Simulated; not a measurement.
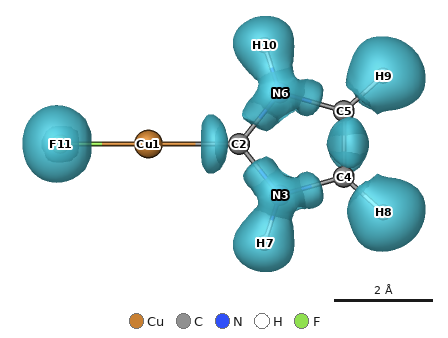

Figure. C₃H₄CuFN₂ (charge −1, doublet). Isosurface of the electron localisation function at 0.75 (cyan), seen across its widest extent. Only the valence region is drawn (cores and ρ < 0.01 e/Å³ removed).

Geometry: PBE0-D4/def2-SVPD; the highest occupied orbital lies above zero, a sign that basis and functional describe the outermost electron poorly.

All numbers below come from an electronic-structure code, UKS PBE0-D4/def2-TZVPD.

Input

```
crystal:
  periodic: [false, false, false]
  atoms:
    - {symbol: Cu, position_ang: [-0.003788, 0.006991, -2.542355]}
    - {symbol: C, position_ang: [-0.001010, 0.001864, -0.672603]}
    - {symbol: N, position_ang: [-0.826520, 0.658326, 0.168472]}
    - {symbol: C, position_ang: [-0.528810, 0.419057, 1.485474]}
    - {symbol: C, position_ang: [0.533229, -0.427211, 1.481557]}
    - {symbol: N, position_ang: [0.827001, -0.659221, 0.162373]}
    - {symbol: H, position_ang: [-1.594398, 1.270662, -0.146956]}
    - {symbol: H, position_ang: [-1.098355, 0.871676, 2.297186]}
    - {symbol: H, position_ang: [1.105194, -0.884288, 2.289059]}
    - {symbol: H, position_ang: [1.593929, -1.269802, -0.158716]}
    - {symbol: F, position_ang: [-0.006472, 0.011947, -4.363493]}
basis:
  gaussian: {orbitals: def2-TZVPD, initial_orbitals: start.molden}
total_charge: -1
magnetization: {spin_polarized: true, initial_magnetization: 1}
hamiltonian: {xc: pbe0, dispersion: d4}
scf: {omitted_lower_state_checks: [starts]}
output: {orbitals: {seedname: orbitals}}
```

Launched as:

```sh
dft run in.yaml --threads 2 --pin off --events-out ev --progress --plain --max-ram 22528MiB --backend cuda --devices 0, --max-vram 18GiB
```

Question: Identify the bonds, lone pairs and shells in this picture.

Answer: The ELF exceeds this value in one region between bonded C–C atoms (shared pairs), two regions around hydrogen nuclei, one lobe of the valence shell of C pointing towards Cu (polar bonds), one region wrapped around F (its valence shell) and two joined regions spread over several atoms (H, N), in which their bonds and any lone pairs are merged. Along the contacts the grid gives the following. C–N (1.35 Å): the ELF peaks at about 0.90 between the atoms (localised, covalent bonding). C–C (1.36 Å): the ELF peaks at about 0.95 between the atoms; a covalent bond.

The PBE0-D4/def2-TZVPD single point behind this (11 atoms in its input) took 4.3 s (wall time) on one NVIDIA H100 GPU, with 2 threads of AMD EPYC 7R13. The host and GPU were shared with other jobs. The program was a development build.
